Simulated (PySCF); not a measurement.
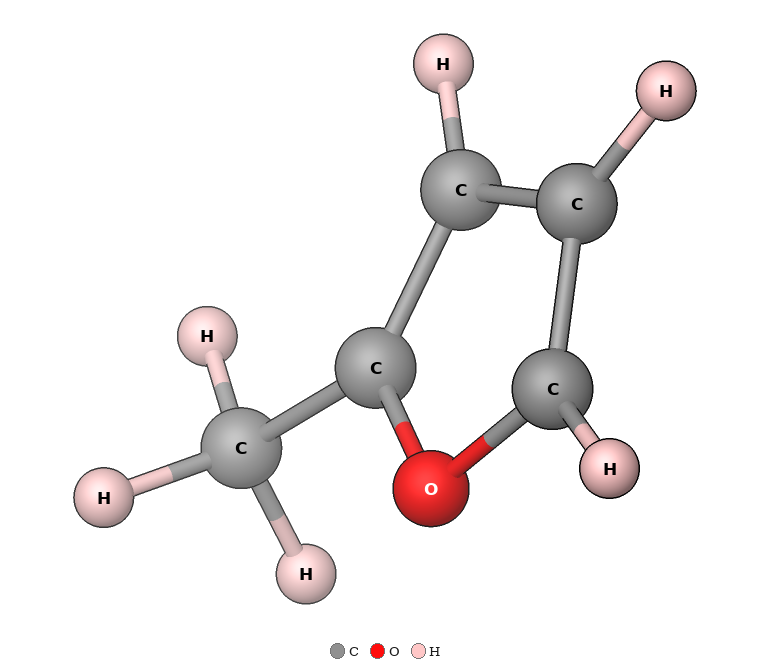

Atoms fade into the background with distance from the viewer. Computed geometry: PBE0-D3(BJ)/def2-SVP optimisation. No frequency run is at hand to confirm it as a minimum.

Which symmetry elements does this geometry have?

Answer. It has 1 mirror plane, so the point group is Cs. The group has 2 operations. The geometry is achiral, and symmetry allows a dipole moment.

Timing: the PBE0-D3(BJ)/def2-SVP geometry optimisation behind this (12 atoms in its input) took 40 s of wall time on one thread (processor not recorded).
